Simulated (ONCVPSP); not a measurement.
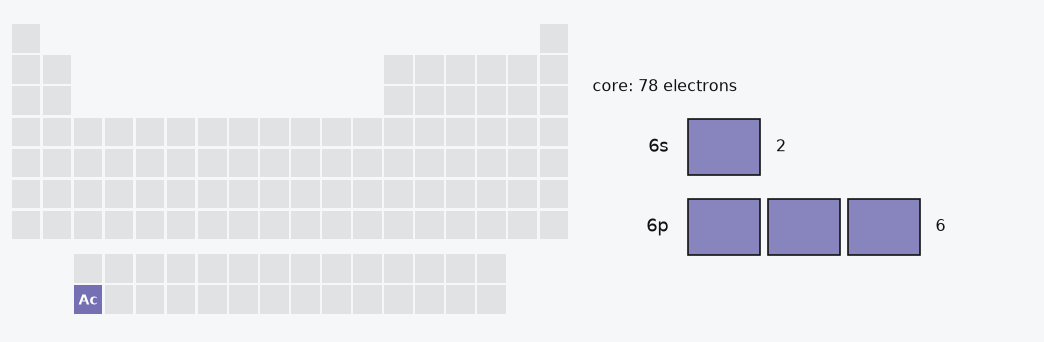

Figure 1. Left, the place of actinium in the periodic table; right, the valence shells of the reference configuration: a box for each of the 2l + 1 orbitals, shaded by the share of the shell that is filled, with the electron count at the right.

## Pseudopotential generation, with input and output: Ac

System: actinium (Ac, Z = 89), core [Xe] 4f14 5d10, reference valence 6s2 6p6 (an ion of charge +3), valence charge 11.
Method: ONCV potential, LDA (Perdew-Zunger), scalar-relativistic, made with ONCVPSP 4.0.1.

### Log (extracts)
```
ONCVPSP  (Optimized Norm-Conservinng Vanderbilt PSeudopotential)
scalar-relativistic version 4.0.1

#   n    l    f        energy (Ha)
    1    0    2.00    -3.9346124E+03
    2    0    2.00    -7.2707075E+02
    2    1    6.00    -6.1063846E+02
    3    0    2.00    -1.8190735E+02
    3    1    6.00    -1.4932088E+02
    3    2   10.00    -1.1963255E+02
    4    0    2.00    -4.5778967E+01
    4    1    6.00    -3.5123703E+01
    4    2   10.00    -2.3930129E+01
    4    3   14.00    -1.1878616E+01
    5    0    2.00    -1.0472400E+01
    5    1    6.00    -7.2459604E+00
    5    2   10.00    -3.7555063E+00
    6    0    2.00    -2.2969605E+00
    6    1    6.00    -1.5236119E+00

Reference configufation results
  iterations    21
  all-electron total energy (Ha)   -2.56895287D+04

Begin loop to  construct optimized pseudo wave functions
and semi-local pseudopoentials for all angular momenta

WARNING wellstate: moderately localized bound state found for n= 7 l=  0
WARNING scattering state with energy  0.05000000
WARNING will be used for the first projector

   Wellstate for l =  0  n =  9
     eigenvalue =   0.0500
     asymptotic potential =   0.5500
     half-point radius =  8.5703

Calculating optimized projector #   1

 for l=   0

    Fraction of norm inside rc  0.978234
    Optimizing pswf for qcut=   4.39 a_B^-1,  ecut=   9.65 Ha
    Residual kinetic energy error=  3.08D-06 Ha

    Energy error per electron        Cutoff
         Ha          eV             Ha
         0.01000     0.27211        4.11
         0.00100     0.02721        6.41
         0.00010     0.00272        7.90
         0.00001     0.00027        9.25

Calculating optimized projector #   2

 for l=   0

    Fraction of norm inside rc  0.084959
    Optimizing pswf for qcut=   4.39 a_B^-1,  ecut=   9.65 Ha
    Residual kinetic energy error=  2.06D-05 Ha

    Energy error per electron        Cutoff
         Ha          eV             Ha
         0.01000     0.27211        3.83
         0.00100     0.02721        6.83
         0.00010     0.00272        8.65
         0.00001     0.00027       12.98

WARNING wellstate: moderately localized bound state found for n= 7 l=  1
WARNING scattering state with energy  0.05000000
WARNING will be used for the first projector

   Wellstate for l =  1  n =  8
     eigenvalue =   0.0500
     asymptotic potential =   0.5500
     half-point radius =  5.5506

Calculating optimized projector #   1

 for l=   1

    Fraction of norm inside rc  0.956693
    Optimizing pswf for qcut=   5.50 a_B^-1,  ecut=  15.11 Ha
    Residual kinetic energy error=  7.18D-09 Ha

    Energy error per electron        Cutoff
         Ha          eV             Ha
         0.01000     0.27211        2.95
         0.00100     0.02721        5.91
         0.00010     0.00272        8.71
         0.00001     0.00027       10.54

Calculating optimized projector #   2

 for l=   1

    Fraction of norm inside rc  0.164242
    Optimizing pswf for qcut=   5.50 a_B^-1,  ecut=  15.11 Ha
    Residual kinetic energy error=  3.24D-08 Ha

    Energy error per electron        Cutoff
         Ha          eV             Ha
         0.01000     0.27211        3.22
         0.00100     0.02721        7.57
         0.00010     0.00272       10.17
         0.00001     0.00027       11.89

WARNING wellstate: moderately localized bound state found for n= 6 l=  2
WARNING scattering state with energy  0.05000000
WARNING will be used for the first projector

   Wellstate for l =  2  n =  7
     eigenvalue =   0.0500
     asymptotic potential =   0.5500
     half-point radius =  3.8411

   Wellstate for l =  2  n =  8
     eigenvalue =   1.0500
     asymptotic potential =   1.5500
     half-point radius =  4.2968

Calculating optimized projector #   1

 for l=   2

    Fraction of norm inside rc  0.158524
    Optimizing pswf for qcut=   3.70 a_B^-1,  ecut=   6.86 Ha
    Residual kinetic energy error=  5.40D-04 Ha

    Energy error per electron        Cutoff
         Ha          eV             Ha
         0.01000     0.27211        3.49
         0.00100     0.02721        4.52
         0.00010     0.00272       24.33
         0.00001     0.00027       41.91

Calculating optimized projector #   2

 for l=   2

    Fraction of norm inside rc  0.091651
    Optimizing pswf for qcut=   3.70 a_B^-1,  ecut=   6.86 Ha
    Residual kinetic energy error=  1.13D-03 Ha

    Energy error per electron        Cutoff
         Ha          eV             Ha
         0.01000     0.27211        4.24
         0.00100     0.02721        6.83
         0.00010     0.00272       21.83
         0.00001     0.00027       53.16

WARNING wellstate: localized bound state found for n= 5 l= 3
WARNING this state with energy -0.77874439
WARNING will be used for the first projector

   Wellstate for l =  3  n =  9
     eigenvalue =   1.9213
     asymptotic potential =   2.4213
     half-point radius =  5.7692

Calculating optimized projector #   1

 for l=   3

    Fraction of norm inside rc  0.940303
    Optimizing pswf for qcut=   4.20 a_B^-1,  ecut=   8.82 Ha
    Residual kinetic energy error=  6.95D-03 Ha

    Energy error per electron        Cutoff
         Ha          eV             Ha
         0.01000     0.27211        8.89
         0.00100     0.02721       18.99
         0.00010     0.00272       23.53
         0.00001     0.00027       35.96

Calculating optimized projector #   2

 for l=   3

    Fraction of norm inside rc  0.118005
    Optimizing pswf for qcut=   4.20 a_B^-1,  ecut=   8.82 Ha
    Residual kinetic energy error=  1.30D-01 Ha

    Energy error per electron        Cutoff
         Ha          eV             Ha
         0.01000     0.27211       23.57
         0.00100     0.02721       29.07
         0.00010     0.00272       36.69
         0.00001     0.00027       49.89

Construct Vanderbilt / Kleinmman-Bylander projectors

B matrix Hermiticity error, ll=   0
   1   2    1.6340E-04

  Orthonormal projector coefficients -1.6232E+00  1.2024E+00

B matrix Hermiticity error, ll=   1
   1   2   -1.1577E-04

  Orthonormal projector coefficients -1.2735E+00  5.1130E-01

B matrix Hermiticity error, ll=   2
   1   2    5.1810E-05

  Orthonormal projector coefficients -1.7716E+00  8.3608E-01

B matrix Hermiticity error, ll=   3
   1   2   -1.7459E-04

  Orthonormal projector coefficients -4.6244E+00 -2.0884E+00

Model core correction analysis
  based on d2Exc/dn_idn_j

d2excae - all-electron derivatives

   -2.137575D-02   -1.831913D-02
   -1.831931D-02   -2.013479D-02

d2excps - pseudofunction derivatives with no core correction

   -3.838958D-02   -2.623295D-02
   -2.623428D-02   -2.518043D-02

rms 2nd derivative error    1.049052E-02

Polynomial model core charge

d2excps - pseudofunction derivatives with core correction

   -2.182811D-02   -1.840310D-02
   -1.840295D-02   -2.030120D-02

rms 2nd derivative error    2.481819E-04

Pseudoatom total energy  -29.042619

Diagnostic tests using Vanderbilt-Kleinman-Bylander pseudopotentials
  1 or more projectors used as specified by nproj input data

   l    rcore       rmatch      e in        delta e   norm test  slope test

   0   2.7653860   2.8493491  -2.2969605   0.0000008   1.0001451   1.0001368
   0   2.7653860   2.8493491   0.0500000   0.0000056   1.0000908   1.0000908

   1   3.1168462   3.2114804  -1.5236119   0.0000002   1.0000874   1.0000870
   1   3.1168462   3.2114804   0.0500000   0.0000058   1.0000831   1.0000831

   2   2.3529369   2.4243771   0.0500000   0.0000032   1.0001639   1.0001639
   2   2.3529369   2.4243771   1.0500000   0.0000027   1.0002573   1.0002573

   3   3.0614095   3.1543605  -0.7787444  -0.0000010   1.0000496   1.0000539
   3   3.0614095   3.1543605   1.9212556   0.0000192   1.0000765   1.0000765

 Testing for bound ghosts
   n   l    E NL Schr. Eq   E Basis Diag.   E Cutoff

   1   0       -2.296960       -2.296954     34.73

   2   1       -1.523612       -1.523603     31.42

   3   2       -0.775837       -0.775001     63.11

   4   3       -0.778745       -0.778676     31.75

 Testing for highly-localized positive-energy ghosts
       l    <radius>/rc     E Basis Diag.   E Cutoff

Test configuration 0

   n   l     f        eae           eps        diff
   1   0  2.0000-3934.61236142
   2   0  2.0000 -727.07074961
   2   1  6.0000 -610.63845982
   3   0  2.0000 -181.90734616
   3   1  6.0000 -149.32088149
   3   2 10.0000 -119.63255366
   4   0  2.0000  -45.77896738
   4   1  6.0000  -35.12370347
   4   2 10.0000  -23.93012909
   4   3 14.0000  -11.87861588
   5   0  2.0000  -10.47240039
   5   1  6.0000   -7.24596041
   5   2 10.0000   -3.75550630
   6   0  2.0000   -2.29696053   -2.29695976    7.72D-07
   6   1  6.0000   -1.52361194   -1.52361178    1.60D-07

    Total energies and differences
      AE_ref= -2.56895287D+04  AE_tst= -2.56895287D+04  dif=  0.00D+00
      PS_ref= -2.90426188D+01  PS_tst= -2.90426188D+01  dif= -7.11D-15
      PSP excitation error=  7.11D-15

Test configuration 1

psatom: WARNING lschvkbb convergence error n,l,iter=   3   2  52
ea(ii),et,emin,emax -1.071170E-01 -9.640528E-02 -9.640528E-02 -9.640528E-02
run_config: WARNING for fully non-local PS atom, stg. 2
 WARNING no output for configuration 2

Test configuration 2

   n   l     f        eae           eps        diff
   1   0  2.0000-3934.01340536
   2   0  2.0000 -726.47065452
   2   1  6.0000 -610.03844214
   3   0  2.0000 -181.30808469
   3   1  6.0000 -148.72165845
   3   2 10.0000 -119.03310149
   4   0  2.0000  -45.18073622
   4   1  6.0000  -34.52561604
   4   2 10.0000  -23.33210607
   4   3 14.0000  -11.28066028
   5   0  2.0000   -9.87689402
   5   1  6.0000   -6.65136470
   5   2 10.0000   -3.16258744
   6   0  2.0000   -1.71513772   -1.71565831   -5.21D-04
   6   1  6.0000   -0.95738557   -0.95754795   -1.62D-04
   6   2  1.0000   -0.28091152   -0.28180346   -8.92D-04
   7   0  1.0000   -0.32810337   -0.32833159   -2.28D-04

    Total energies and differences
      AE_ref= -2.56895287D+04  AE_tst= -2.56905867D+04  dif= -1.06D+00
      PS_ref= -2.90426188D+01  PS_tst= -3.01022145D+01  dif= -1.06D+00
      PSP excitation error=  1.57D-03

Test configuration 3

   n   l     f        eae           eps        diff
   1   0  2.0000-3934.26608567
   2   0  2.0000 -726.72260795
   2   1  6.0000 -610.29038618
   3   0  2.0000 -181.56001316
   3   1  6.0000 -148.97358037
   3   2 10.0000 -119.28499200
   4   0  2.0000  -45.43253377
   4   1  6.0000  -34.77737952
   4   2 10.0000  -23.58383254
   4   3 14.0000  -11.53237792
   5   0  2.0000  -10.12796390
   5   1  6.0000   -6.90218128
   5   2 10.0000   -3.41285140
   6   0  2.0000   -1.96264078   -1.96498025   -2.34D-03
   6   1  6.0000   -1.20124443   -1.20194898   -7.05D-04
   6   2  1.0000   -0.49836889   -0.49935478   -9.86D-04

    Total energies and differences
      AE_ref= -2.56895287D+04  AE_tst= -2.56901631D+04  dif= -6.34D-01
      PS_ref= -2.90426188D+01  PS_tst= -2.96780935D+01  dif= -6.35D-01
      PSP excitation error=  1.05D-03

Test configuration 4

   n   l     f        eae           eps        diff
   1   0  2.0000-3933.89074986
   2   0  2.0000 -726.34821405
   2   1  6.0000 -609.91593486
   3   0  2.0000 -181.18585439
   3   1  6.0000 -148.59941918
   3   2 10.0000 -118.91086529
   4   0  2.0000  -45.05858116
   4   1  6.0000  -34.40345792
   4   2 10.0000  -23.20994878
   4   3 14.0000  -11.15850978
   5   0  2.0000   -9.75470351
   5   1  6.0000   -6.52913079
   5   2 10.0000   -3.04028349
   6   0  2.0000   -1.59262467   -1.59363219   -1.01D-03
   6   1  6.0000   -0.83358151   -0.83369497   -1.13D-04
   6   2  1.0000   -0.15440398   -0.15523717   -8.33D-04
   7   1  2.0000   -0.08508762   -0.08506636    2.13D-05

    Total energies and differences
      AE_ref= -2.56895287D+04  AE_tst= -2.56906020D+04  dif= -1.07D+00
      PS_ref= -2.90426188D+01  PS_tst= -3.01171715D+01  dif= -1.07D+00
      PSP excitation error=  1.26D-03
```

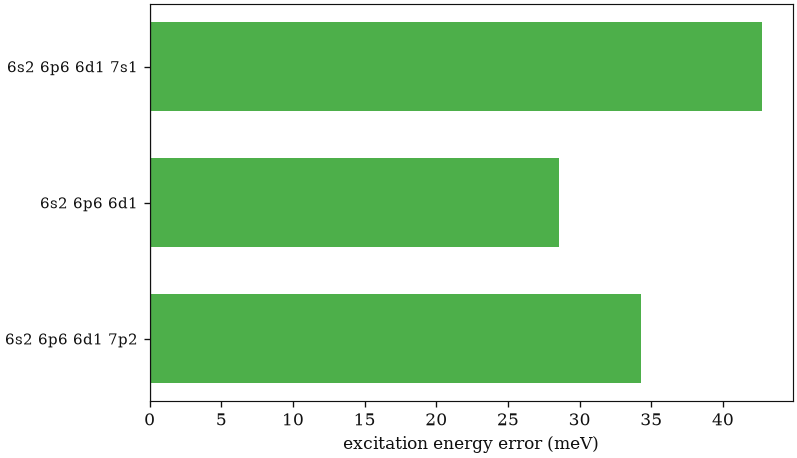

Figure 2. Errors, all-electron minus pseudo, of the energies of valence configurations relative to the unpolarised reference 6s2 6p6. Not all tests gave a result: 1 of 4 tests not solved.

- Worst configuration: 6s2 6p6 6d1 7s1 (charge +1): the error is +43 meV on an all-electron energy of -28.79 eV relative to the reference, or 0.15 %.
- Errors in meV: 6s2 6p6 6d1 7s1: +43; 6s2 6p6 6d1: +29; 6s2 6p6 6d1 7p2: +34.
- Configurations within 10 meV and within 50 meV: 0 and 3 of 3.

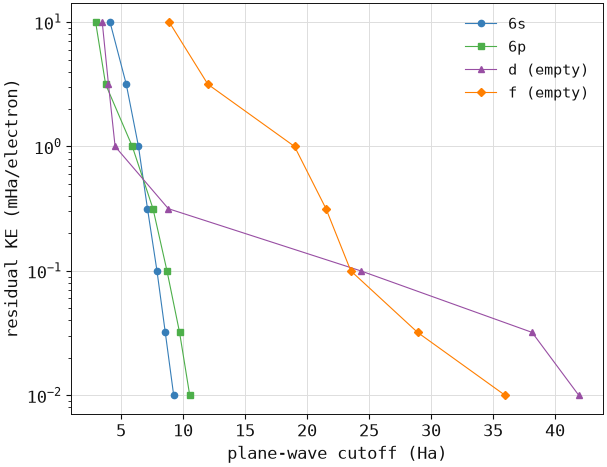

Figure 3. Residual kinetic energy of the pseudo-waves (the first of each channel, and further valence shells) beyond the plane-wave cutoff, as the generator prints it.

- Hardest wave at 1 mHa per electron: f (empty), with rc = 3.05 bohr and qcut = 4.2 1/bohr. The optimisation minimises, but can't always remove, the kinetic energy above qcut²/2 = 8.8 Ha, and a larger rc would as a rule soften the wave at some cost in transferability.
- Cutoffs for 1 mHa per electron: f (empty): 19 Ha; 6s: 6.4 Ha; 6p: 5.9 Ha; d (empty): 4.5 Ha.
- Cutoffs for the occupied states: 6.4 Ha for 1 mHa and 8.7 Ha for 0.1 mHa per electron. The first is set by 6s.

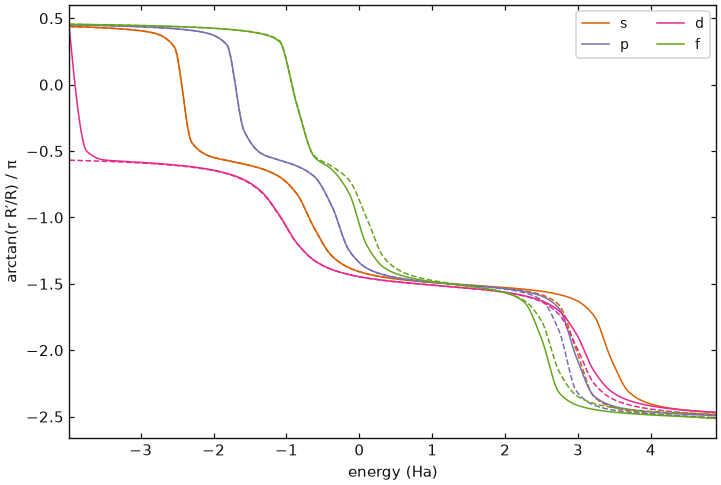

Figure 4. Unwrapped phase arctan(r R′/R) in units of π against energy, all-electron (solid) and pseudo (dashed); the pseudo phase is matched to the all-electron one at the reference energy. Here R(r) is the radial function. A near-vertical step is a level narrower than the spacing of the points behind the curves.

- Ghost states: Going away from the reference energies, the phases part by more than π/2 in: s at about 3.1 Ha (above its reference energy, pseudo phase lower); d at about -3.9 Ha (below its reference energy, pseudo phase lower, at the 5d core level, which only the all-electron atom has). Such a step is either a state that only one of the two atoms has or an ordinary level shifted in energy. The separate test gives: no bound ghost flagged; no localised positive-energy state flagged.
- Range over which the phases agree within 0.05 rad: s: up to about 2.3 Ha; p: up to about 2.4 Ha; d: between about -3.6 and 2.6 Ha; f: between about -0.9 and -0.5 Ha.

### Input file
```
# ATOM AND REFERENCE CONFIGURATION
# atsym  z   nc   nv     iexc    psfile
  Ac 89.00   13    2        3      upf
#
#   n    l    f
    1    0    2.00
    2    0    2.00
    2    1    6.00
    3    0    2.00
    3    1    6.00
    3    2   10.00
    4    0    2.00
    4    1    6.00
    4    2   10.00
    4    3   14.00
    5    0    2.00
    5    1    6.00
    5    2   10.00
    6    0    2.00
    6    1    6.00
#
# PSEUDOPOTENTIAL AND OPTIMIZATION
# lmax
    3
#
#   l,   rc,      ep,       ncon, nbas, qcut
    0    2.75    0.00    4    8    4.40
    1    3.10    0.00    4    8    5.50
    2    2.35    0.37    4    8    3.70
    3    3.05    0.07    4    7    4.20
#
# LOCAL POTENTIAL
# lloc, lpopt,  rc(5),   dvloc0
    4    5    2.05    6.00
#
# VANDERBILT-KLEINMAN-BYLANDER PROJECTORs
# l, nproj, debl
    0    2    3.50
    1    2    1.90
    2    2    1.00
    3    2    2.70
#
# MODEL CORE CHARGE
# icmod, fcfact, rcfact
    1    0.15    0.00
#
# LOG DERIVATIVE ANALYSIS
# epsh1, epsh2, depsh
   -4.00    5.00    0.02
#
# OUTPUT GRID
# rlmax, drl
    6.00    0.01
#
# TEST CONFIGURATIONS
# ncnf
    4
# nvcnf
#   n    l    f
    4
    6    0    2.00
    6    1    6.00
    6    2    1.00
    7    0    2.00
#
    4
    6    0    2.00
    6    1    6.00
    6    2    1.00
    7    0    1.00
#
    3
    6    0    2.00
    6    1    6.00
    6    2    1.00
#
    4
    6    0    2.00
    6    1    6.00
    6    2    1.00
    7    1    2.00
#
```

Command:
```bash
oncvpsp.x < Ac.dat > Ac.out
```

### Key numbers

- outcome: generated
- cutoffs needed: 6.4 Ha and 8.7 Ha (the cutoffs at which the residual kinetic energy of the hardest occupied pseudo-wave falls to 1 and 0.1 mHa per electron); the channels without a valence shell are harder: f needs 19 Ha for 1 mHa
- ghost test: no bound ghost flagged; no localised positive-energy state flagged
- configuration tests: 1 of 4 tests not solved
- rms error of d²Exc/dni dnj: 10.49 mHa without and 0.25 mHa with the model core
- largest excitation error among the tests solved: +43 meV (all-electron minus pseudo) for 6s2 6p6 6d1 7s1
- range over which the phases arctan(r R′/R) at the test radius agree within 0.05 rad (a looser test near the poles than one of phase shifts): s: up to about 2.3 Ha; p: up to about 2.4 Ha; d: between about -3.6 and 2.6 Ha; f: between about -0.9 and -0.5 Ha
- hardware: 1 CPU thread, shared host
- wall time: 6 s

### Remarks

Warnings of the program, in the generation or the tests: wellstate: localized bound state found for n= 5 l= 3; wellstate: moderately localized bound state found for n= 6 l= 2; wellstate: moderately localized bound state found for n= 7 l= 0.
